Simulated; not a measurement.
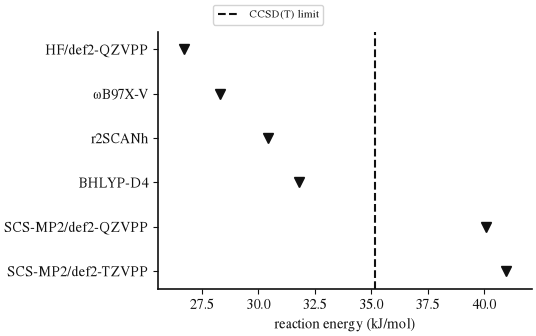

Electronic reaction energy of CH₄F₄MoO₂ (C[O][Mo]([OH])([F])([F])([F])[F]) + BSiH₅O (OB[SiH3]) → CH₇BOSi (COB[SiH3]) + MoH₂O₂F₄ ([OH][Mo]([OH])([F])([F])([F])[F]) (SMILES in brackets) at several levels (functionals in def2-TZVPP unless a basis is named), isolated molecules at PBE0-D4 triple-zeta geometries, minima by their frequencies, no zero-point or thermal terms. The line is frozen-core CCSD(T) at the basis limit (MP2 extrapolated from triple and quadruple zeta, plus CCSD(T) less MP2 in a smaller set). No dispersion term is added to r2SCANh. The distance of SCS-MP2/def2-QZVPP and SCS-MP2/def2-TZVPP to the limit includes basis error. Core potentials past Kr.

Which level comes closest to the line (CCSD(T) limit), and which misses most?

Answer. Closest BHLYP-D4 (31.8 kJ/mol), against 35.2 kJ/mol; farthest HF/def2-QZVPP (26.7 kJ/mol).

What range do the values span, the line included?

Answer. From 26.7 kJ/mol (HF/def2-QZVPP) to 41.0 kJ/mol (SCS-MP2/def2-TZVPP).

Caveats: outer-core shells are correlated without core-valence functions, which makes the correlated values less sure; one conformer of each flexible molecule.
